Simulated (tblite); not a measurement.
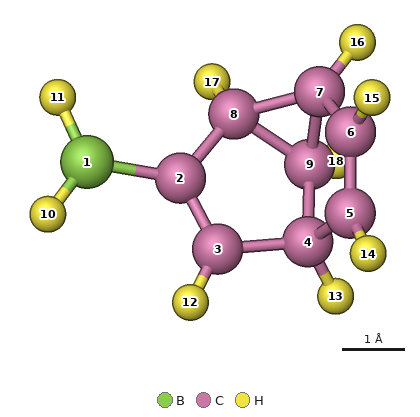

Figure 1. The starting structure (ball-and-stick view, seen at a tilt; atoms are numbered from 1 in the order of the input). Bond lengths as drawn: B–C 1.58 Å, B–H 1.17 Å, C–C 1.32 to 1.56 Å and C–H 1.08 to 1.13 Å.

## Geometry relaxation of C₈H₉B

C₈H₉B, computed with GFN2-xTB geometry optimisation, gas phase (tblite 0.8.0).

**Input**
```
{"job": {"xc": "GFN2-xTB", "basis": "xTB", "kind": "relax"}, "charge": 0, "multiplicity": 1}
B      2.770200    -0.173700    -0.186800
C      1.203600    -0.347200    -0.128400
C      0.461000    -0.643800    -1.172600
C     -0.992200    -0.598500    -0.813700
C     -1.471600     0.792500    -0.973300
C     -1.275600     1.497400     0.126800
C     -0.818900     0.653700     1.279600
C      0.431600    -0.268400     1.164700
C     -0.935100    -0.746200     0.713100
H      3.325800    -0.265100    -1.213400
H      3.369400     0.061500     0.796100
H      0.819600    -0.725400    -2.191700
H     -1.619900    -1.371200    -1.300800
H     -1.767200     1.231500    -1.929500
H     -1.445600     2.575600     0.198400
H     -1.362300     0.716400     2.263400
H      0.760000    -0.855700     2.046200
H     -1.461600    -1.527100     1.310400
```

The first line tells a small driver script what to run in tblite; the rest is the geometry in Å.

Run on 1 CPU thread, shared host.

Launch command:
```bash
OMP_NUM_THREADS=1 python <driver script> task.json out
```

**Output**
```
step      E/eV     max force
  0    -621.85049    3.610
  1    -622.11615    2.106
  2    -622.25292    0.850
  3    -622.36658    0.878
  4    -622.43519    0.815
  5    -622.51085    0.698
  6    -622.54430    0.509
  7    -622.57294    0.444
  8    -622.59558    0.345
  9    -622.60646    0.258
 10    -622.61289    0.206
 11    -622.61755    0.192
 12    -622.62192    0.146
 13    -622.62577    0.163
 14    -622.62940    0.143
 15    -622.63336    0.215
 16    -622.63733    0.192
 17    -622.64038    0.113
 18    -622.64237    0.087
 19    -622.64376    0.079
 20    -622.64503    0.089
 21    -622.64623    0.076
 22    -622.64710    0.060
 23    -622.64763    0.049
 24    -622.64799    0.047
 25    -622.64830    0.050
 26    -622.64860    0.053
 27    -622.64886    0.037
 28    -622.64911    0.033
 29    -622.64938    0.037
 30    -622.64974    0.052
 31    -622.65020    0.055
 32    -622.65072    0.051
 33    -622.65116    0.044
 34    -622.65148    0.038
 35    -622.65176    0.042
 36    -622.65203    0.038
 37    -622.65228    0.031
 38    -622.65247    0.027
 39    -622.65262    0.026
 40    -622.65277    0.026
 41    -622.65291    0.021
 42    -622.65302    0.020
 43    -622.65308    0.015
 44    -622.65313    0.016
 45    -622.65320    0.016
 46    -622.65325    0.014
 47    -622.65329    0.011
 48    -622.65331    0.009
 49    -622.65333    0.010
 50    -622.65334    0.009
 51    -622.65336    0.009
 52    -622.65337    0.007
 53    -622.65337    0.007
 54    -622.65338    0.006
 55    -622.65339    0.007
 56    -622.65340    0.007
 57    -622.65341    0.009
 58    -622.65342    0.009
 59    -622.65343    0.007
 60    -622.65344    0.007
 61    -622.65344    0.007
 62    -622.65344    0.004
 63    -622.65345    0.004
 64    -622.65345    0.004
 65    -622.65345    0.003
```

**Trajectory as extended XYZ (Å, eV, eV/Å), 12 frames, from step=0 to step=65**
```
18
Properties=species:S:1:pos:R:3:forces:R:3 step=0 energy=-621.85049
B     2.7702   -0.1737   -0.1868   -0.6470  -0.0110   0.1640
C     1.2036   -0.3472   -0.1284    2.9190   0.8520   1.9450
C     0.4610   -0.6438   -1.1726   -1.1270   0.3720  -1.2470
C    -0.9922   -0.5985   -0.8137   -0.9410  -1.9360   0.4220
C    -1.4716    0.7925   -0.9733    0.2450   0.8120  -0.9790
C    -1.2756    1.4974    0.1268    0.4860   0.8790   1.0540
C    -0.8189    0.6537    1.2796   -1.0680  -0.9490   0.0620
C     0.4316   -0.2684    1.1647   -1.2070  -1.1810  -0.7100
C    -0.9351   -0.7462    0.7131   -0.6050  -0.6540   0.9180
H     3.3258   -0.2651   -1.2134   -0.0440  -0.0370   0.0620
H     3.3694    0.0615    0.7961   -0.0670  -0.0260  -0.1420
H     0.8196   -0.7254   -2.1917   -0.1210  -0.0100   0.1970
H    -1.6199   -1.3712   -1.3008    0.2570   0.3510   0.0280
H    -1.7672    1.2315   -1.9295    0.1090  -0.3310   0.3540
H    -1.4456    2.5756    0.1984    0.0410  -0.5160   0.1620
H    -1.3623    0.7164    2.2634    1.1540   0.6130  -0.8820
H     0.7600   -0.8557    2.0462    0.3000   1.2120  -0.4970
H    -1.4616   -1.5271    1.3104    0.3150   0.5610  -0.9100
18
Properties=species:S:1:pos:R:3:forces:R:3 step=5 energy=-622.51085
B     2.7624   -0.1577   -0.1680   -0.3290   0.0370   0.0740
C     1.2302   -0.3147   -0.0919    0.1060   0.0130   0.0600
C     0.4355   -0.5649   -1.1498   -0.3790  -0.3040  -0.5010
C    -1.0289   -0.6538   -0.7910    0.0080  -0.1110  -0.2280
C    -1.3936    0.8013   -0.9817   -0.1730   0.0560  -0.0420
C    -1.2351    1.4928    0.1503   -0.1180  -0.2770  -0.3270
C    -0.8845    0.5766    1.2364    0.2700   0.2230   0.3220
C     0.3633   -0.3570    1.1038    0.0750   0.3730   0.3940
C    -1.0014   -0.8148    0.7128    0.1320  -0.0790   0.2470
H     3.3079   -0.2718   -1.1976   -0.0670  -0.0020   0.0240
H     3.3793    0.0618    0.7958    0.0670   0.0150   0.1030
H     0.7834   -0.7058   -2.1557   -0.0500   0.2550  -0.2090
H    -1.6313   -1.3809   -1.3320    0.0640   0.0740  -0.1570
H    -1.7413    1.2015   -1.9152    0.2310  -0.0080  -0.1970
H    -1.4301    2.5489    0.2506    0.1750  -0.1210   0.1670
H    -1.2276    0.8161    2.2325    0.2430   0.0660   0.1050
H     0.8099   -0.6940    2.0236    0.0430   0.1450   0.2310
H    -1.5067   -1.5772    1.2655   -0.2980  -0.3560  -0.0670
18
Properties=species:S:1:pos:R:3:forces:R:3 step=11 energy=-622.61755
B     2.7304   -0.1450   -0.1522   -0.0370  -0.0120  -0.0180
C     1.2068   -0.3138   -0.0987    0.0370  -0.0450   0.0330
C     0.4140   -0.5804   -1.1643   -0.0830   0.0370  -0.0610
C    -1.0415   -0.6782   -0.7853    0.0440   0.0390  -0.1520
C    -1.4022    0.7810   -0.9931    0.0370  -0.0270   0.0010
C    -1.2373    1.4617    0.1420   -0.0230   0.0130  -0.0230
C    -0.8768    0.5715    1.2449    0.0240   0.0100   0.0030
C     0.3646   -0.3478    1.1182   -0.0170  -0.0190  -0.0090
C    -1.0034   -0.8362    0.7369    0.0130  -0.0160  -0.0950
H     3.2777   -0.2711   -1.1771   -0.0070   0.0150  -0.0600
H     3.3704    0.0629    0.8036   -0.0810   0.0260   0.0770
H     0.7532   -0.6431   -2.1885   -0.1120   0.1190   0.0980
H    -1.6341   -1.3828   -1.3677    0.0060  -0.0320   0.1290
H    -1.6797    1.1878   -1.9536    0.1460  -0.0950   0.0810
H    -1.3885    2.5164    0.2870    0.0470   0.0420  -0.0560
H    -1.1447    0.8612    2.2511    0.0070  -0.0460   0.0050
H     0.8313   -0.6132    2.0572   -0.0290  -0.0030  -0.0340
H    -1.5489   -1.6247    1.2278    0.0290  -0.0060   0.0830
18
Properties=species:S:1:pos:R:3:forces:R:3 step=17 energy=-622.64038
B     2.7170   -0.1453   -0.1540    0.0040   0.0330  -0.0020
C     1.1995   -0.3271   -0.1039   -0.0300   0.0980  -0.0360
C     0.3940   -0.5628   -1.1700   -0.0030  -0.0040   0.0290
C    -1.0497   -0.6910   -0.7805   -0.0310  -0.0290   0.0780
C    -1.3822    0.7686   -0.9925    0.0340  -0.0410  -0.0110
C    -1.2328    1.4586    0.1412    0.0970  -0.0350  -0.0470
C    -0.8741    0.5685    1.2413   -0.0860  -0.0320   0.0100
C     0.3646   -0.3559    1.1119    0.0320  -0.1060  -0.0190
C    -1.0038   -0.8439    0.7382   -0.0200   0.0360   0.0480
H     3.2622   -0.2591   -1.1859    0.0220   0.0290   0.0930
H     3.3179    0.0743    0.8286   -0.0010  -0.0100  -0.0820
H     0.7063   -0.5602   -2.2000   -0.0010   0.0120  -0.0150
H    -1.6434   -1.4106   -1.3377   -0.0320   0.0060  -0.0160
H    -1.5968    1.1596   -1.9692   -0.0130   0.0540  -0.0470
H    -1.3507    2.5212    0.2640    0.0240  -0.0130  -0.0170
H    -1.1206    0.8454    2.2551   -0.0440   0.0290   0.0150
H     0.8239   -0.6033    2.0572    0.0380  -0.0560  -0.0080
H    -1.5400   -1.6305    1.2445    0.0120   0.0280   0.0270
18
Properties=species:S:1:pos:R:3:forces:R:3 step=23 energy=-622.64763
B     2.7046   -0.1316   -0.1552    0.0310   0.0230   0.0080
C     1.1889   -0.3144   -0.1076    0.0130  -0.0320  -0.0020
C     0.3806   -0.5559   -1.1714    0.0090   0.0040   0.0160
C    -1.0587   -0.7029   -0.7746   -0.0240  -0.0130   0.0260
C    -1.3660    0.7592   -0.9992   -0.0070   0.0030   0.0240
C    -1.2124    1.4507    0.1345   -0.0200   0.0030   0.0220
C    -0.8782    0.5641    1.2436    0.0150  -0.0090  -0.0110
C     0.3638   -0.3682    1.1119    0.0000   0.0220  -0.0050
C    -1.0079   -0.8477    0.7440   -0.0080  -0.0020   0.0150
H     3.2692   -0.2459   -1.1733   -0.0080   0.0250  -0.0140
H     3.3068    0.0779    0.8249    0.0090   0.0150   0.0230
H     0.6861   -0.5304   -2.2029    0.0010  -0.0180  -0.0170
H    -1.6574   -1.4194   -1.3287   -0.0220  -0.0130  -0.0260
H    -1.5697    1.1586   -1.9767   -0.0030  -0.0080   0.0030
H    -1.3245    2.5143    0.2481    0.0470   0.0130   0.0000
H    -1.1285    0.8484    2.2558   -0.0060   0.0100  -0.0370
H     0.8327   -0.6219    2.0514   -0.0040  -0.0190  -0.0160
H    -1.5381   -1.6286    1.2639   -0.0230  -0.0050  -0.0090
18
Properties=species:S:1:pos:R:3:forces:R:3 step=29 energy=-622.64938
B     2.7060   -0.1216   -0.1527   -0.0340  -0.0100  -0.0030
C     1.1894   -0.3185   -0.1092   -0.0180  -0.0180   0.0200
C     0.3766   -0.5580   -1.1707    0.0070  -0.0090  -0.0050
C    -1.0640   -0.7076   -0.7717    0.0100   0.0160  -0.0210
C    -1.3667    0.7552   -0.9970    0.0120   0.0260  -0.0120
C    -1.2084    1.4496    0.1342    0.0250   0.0000   0.0070
C    -0.8775    0.5621    1.2426    0.0310  -0.0030   0.0040
C     0.3638   -0.3737    1.1103   -0.0280   0.0150   0.0180
C    -1.0108   -0.8501    0.7467   -0.0070  -0.0070  -0.0210
H     3.2688   -0.2285   -1.1728    0.0030   0.0300  -0.0030
H     3.3075    0.0865    0.8298   -0.0180   0.0140  -0.0100
H     0.6787   -0.5321   -2.2039   -0.0020  -0.0170  -0.0020
H    -1.6647   -1.4206   -1.3308    0.0110  -0.0010   0.0180
H    -1.5655    1.1545   -1.9754   -0.0140  -0.0070  -0.0100
H    -1.2978    2.5163    0.2453    0.0100  -0.0170  -0.0070
H    -1.1325    0.8545    2.2504    0.0210  -0.0160   0.0130
H     0.8342   -0.6334    2.0468   -0.0080   0.0010   0.0130
H    -1.5459   -1.6284    1.2662   -0.0010   0.0020  -0.0010
18
Properties=species:S:1:pos:R:3:forces:R:3 step=35 energy=-622.65176
B     2.6970   -0.1103   -0.1509   -0.0040   0.0210  -0.0070
C     1.1850   -0.3356   -0.1064    0.0060   0.0000  -0.0150
C     0.3733   -0.5694   -1.1697   -0.0210  -0.0190  -0.0080
C    -1.0691   -0.7080   -0.7714    0.0030  -0.0190  -0.0050
C    -1.3604    0.7573   -0.9985    0.0050  -0.0260  -0.0090
C    -1.1864    1.4498    0.1317   -0.0070   0.0050  -0.0210
C    -0.8692    0.5593    1.2424   -0.0050   0.0140  -0.0070
C     0.3592   -0.3866    1.1131    0.0180  -0.0330  -0.0120
C    -1.0191   -0.8514    0.7462    0.0160   0.0020   0.0050
H     3.2631   -0.1796   -1.1720   -0.0080   0.0020  -0.0130
H     3.2935    0.1097    0.8312   -0.0090   0.0020   0.0120
H     0.6711   -0.5491   -2.2049    0.0190  -0.0050   0.0310
H    -1.6709   -1.4220   -1.3272   -0.0120   0.0120  -0.0050
H    -1.5690    1.1484   -1.9788    0.0210   0.0250   0.0260
H    -1.2505    2.5179    0.2398   -0.0210   0.0100   0.0020
H    -1.1239    0.8526    2.2497    0.0140   0.0060   0.0120
H     0.8279   -0.6508    2.0491   -0.0070  -0.0070   0.0130
H    -1.5602   -1.6258    1.2651   -0.0080   0.0110   0.0010
18
Properties=species:S:1:pos:R:3:forces:R:3 step=41 energy=-622.65291
B     2.6910   -0.0980   -0.1528    0.0100  -0.0060   0.0030
C     1.1831   -0.3469   -0.1067    0.0070  -0.0120   0.0040
C     0.3705   -0.5819   -1.1691    0.0150   0.0100   0.0100
C    -1.0718   -0.7123   -0.7719   -0.0080   0.0100   0.0100
C    -1.3544    0.7550   -0.9995    0.0090   0.0090   0.0110
C    -1.1760    1.4490    0.1292    0.0010  -0.0090   0.0120
C    -0.8621    0.5586    1.2410   -0.0130  -0.0090   0.0040
C     0.3590   -0.3988    1.1133    0.0050   0.0100  -0.0010
C    -1.0215   -0.8529    0.7464   -0.0140   0.0120   0.0090
H     3.2564   -0.1519   -1.1763   -0.0100   0.0070   0.0160
H     3.2805    0.1236    0.8343   -0.0010   0.0060  -0.0200
H     0.6750   -0.5602   -2.2012    0.0000  -0.0100  -0.0160
H    -1.6809   -1.4204   -1.3267   -0.0070  -0.0030  -0.0050
H    -1.5606    1.1544   -1.9762    0.0140  -0.0030  -0.0130
H    -1.2370    2.5180    0.2351   -0.0140  -0.0080   0.0030
H    -1.1115    0.8536    2.2499    0.0040   0.0050  -0.0130
H     0.8225   -0.6627    2.0525    0.0060  -0.0080  -0.0160
H    -1.5711   -1.6199    1.2671   -0.0050   0.0000   0.0030
18
Properties=species:S:1:pos:R:3:forces:R:3 step=47 energy=-622.65329
B     2.6890   -0.0961   -0.1524    0.0000   0.0050  -0.0030
C     1.1829   -0.3536   -0.1063   -0.0050   0.0090   0.0020
C     0.3701   -0.5855   -1.1691   -0.0010  -0.0100   0.0020
C    -1.0729   -0.7124   -0.7711   -0.0010  -0.0020  -0.0020
C    -1.3495    0.7554   -0.9996    0.0020   0.0050   0.0000
C    -1.1735    1.4484    0.1300    0.0020   0.0050   0.0030
C    -0.8616    0.5580    1.2416    0.0090  -0.0010   0.0010
C     0.3581   -0.4025    1.1129   -0.0050  -0.0010   0.0040
C    -1.0243   -0.8527    0.7475    0.0000  -0.0030  -0.0050
H     3.2524   -0.1400   -1.1762    0.0040  -0.0040  -0.0090
H     3.2785    0.1322    0.8321    0.0040   0.0030   0.0030
H     0.6750   -0.5677   -2.2017   -0.0070  -0.0040   0.0010
H    -1.6849   -1.4180   -1.3264   -0.0010  -0.0020  -0.0020
H    -1.5501    1.1549   -1.9777    0.0060  -0.0020  -0.0040
H    -1.2377    2.5168    0.2360   -0.0020   0.0060   0.0050
H    -1.1068    0.8567    2.2500   -0.0050  -0.0040   0.0010
H     0.8232   -0.6701    2.0499   -0.0020   0.0020   0.0060
H    -1.5767   -1.6175    1.2689    0.0020  -0.0010  -0.0030
18
Properties=species:S:1:pos:R:3:forces:R:3 step=53 energy=-622.65337
B     2.6891   -0.0944   -0.1532   -0.0040  -0.0010  -0.0010
C     1.1829   -0.3534   -0.1060   -0.0020  -0.0030   0.0000
C     0.3701   -0.5877   -1.1684   -0.0020   0.0030  -0.0030
C    -1.0731   -0.7122   -0.7711    0.0040  -0.0020   0.0000
C    -1.3477    0.7565   -0.9995    0.0010  -0.0030  -0.0020
C    -1.1727    1.4492    0.1305   -0.0030  -0.0010  -0.0010
C    -0.8614    0.5579    1.2419   -0.0010   0.0010   0.0010
C     0.3578   -0.4027    1.1134   -0.0030   0.0020   0.0000
C    -1.0248   -0.8525    0.7473    0.0030  -0.0040  -0.0010
H     3.2521   -0.1397   -1.1775    0.0000  -0.0020  -0.0030
H     3.2794    0.1348    0.8308    0.0010   0.0040  -0.0010
H     0.6733   -0.5713   -2.2014    0.0030  -0.0020   0.0010
H    -1.6857   -1.4173   -1.3268    0.0020   0.0060   0.0030
H    -1.5457    1.1547   -1.9787    0.0030   0.0030   0.0040
H    -1.2394    2.5175    0.2383    0.0050  -0.0030  -0.0010
H    -1.1079    0.8556    2.2502   -0.0040  -0.0010   0.0040
H     0.8224   -0.6709    2.0506   -0.0020   0.0030   0.0010
H    -1.5774   -1.6175    1.2681    0.0010   0.0000   0.0000
18
Properties=species:S:1:pos:R:3:forces:R:3 step=59 energy=-622.65343
B     2.6885   -0.0935   -0.1547    0.0020   0.0000   0.0010
C     1.1825   -0.3535   -0.1057    0.0030  -0.0010   0.0000
C     0.3701   -0.5885   -1.1683    0.0020  -0.0030   0.0020
C    -1.0728   -0.7123   -0.7709   -0.0030   0.0020  -0.0020
C    -1.3456    0.7567   -0.9993   -0.0030   0.0010   0.0020
C    -1.1729    1.4487    0.1315    0.0050   0.0020  -0.0010
C    -0.8627    0.5572    1.2427   -0.0060  -0.0010   0.0000
C     0.3571   -0.4024    1.1137    0.0030   0.0010  -0.0010
C    -1.0249   -0.8532    0.7473   -0.0030   0.0030   0.0010
H     3.2511   -0.1409   -1.1795   -0.0050  -0.0020   0.0040
H     3.2795    0.1392    0.8283   -0.0020   0.0020  -0.0040
H     0.6737   -0.5747   -2.2013    0.0030   0.0020   0.0030
H    -1.6868   -1.4157   -1.3265   -0.0010  -0.0040  -0.0030
H    -1.5410    1.1564   -1.9784    0.0010   0.0000   0.0010
H    -1.2373    2.5171    0.2391    0.0000   0.0020   0.0000
H    -1.1108    0.8538    2.2511    0.0010  -0.0010  -0.0010
H     0.8209   -0.6695    2.0516    0.0040  -0.0010  -0.0010
H    -1.5775   -1.6184    1.2676    0.0010  -0.0030   0.0010
18
Properties=species:S:1:pos:R:3:forces:R:3 step=65 energy=-622.65345
B     2.6879   -0.0932   -0.1550    0.0000   0.0010   0.0000
C     1.1822   -0.3540   -0.1053    0.0000   0.0010   0.0000
C     0.3701   -0.5895   -1.1679    0.0010   0.0010   0.0010
C    -1.0731   -0.7123   -0.7711    0.0000   0.0010   0.0010
C    -1.3452    0.7570   -0.9991    0.0020   0.0010   0.0000
C    -1.1722    1.4489    0.1317   -0.0020  -0.0010   0.0010
C    -0.8637    0.5569    1.2430    0.0020   0.0000   0.0000
C     0.3566   -0.4022    1.1140    0.0010  -0.0030   0.0000
C    -1.0254   -0.8533    0.7473    0.0000   0.0010   0.0000
H     3.2494   -0.1421   -1.1802   -0.0010  -0.0030   0.0000
H     3.2794    0.1425    0.8267    0.0000   0.0020   0.0000
H     0.6748   -0.5756   -2.2005    0.0000   0.0000  -0.0010
H    -1.6872   -1.4157   -1.3270    0.0010   0.0000   0.0000
H    -1.5388    1.1573   -1.9782   -0.0020  -0.0010  -0.0010
H    -1.2357    2.5174    0.2394    0.0000  -0.0010   0.0000
H    -1.1120    0.8529    2.2515    0.0000   0.0010  -0.0020
H     0.8211   -0.6694    2.0515   -0.0010  -0.0020   0.0010
H    -1.5772   -1.6193    1.2674   -0.0010   0.0010  -0.0010
```

**Summary**

```csv
quantity,value
outcome,converged
total energy,−622.6535 eV
peak memory,0.18 GiB
```

Timing: the GFN2-xTB geometry optimisation behind this (18 atoms in its input) needed 0.37 s on one thread of Arm Neoverse V2. The machine was shared with other jobs, which can slow a run.
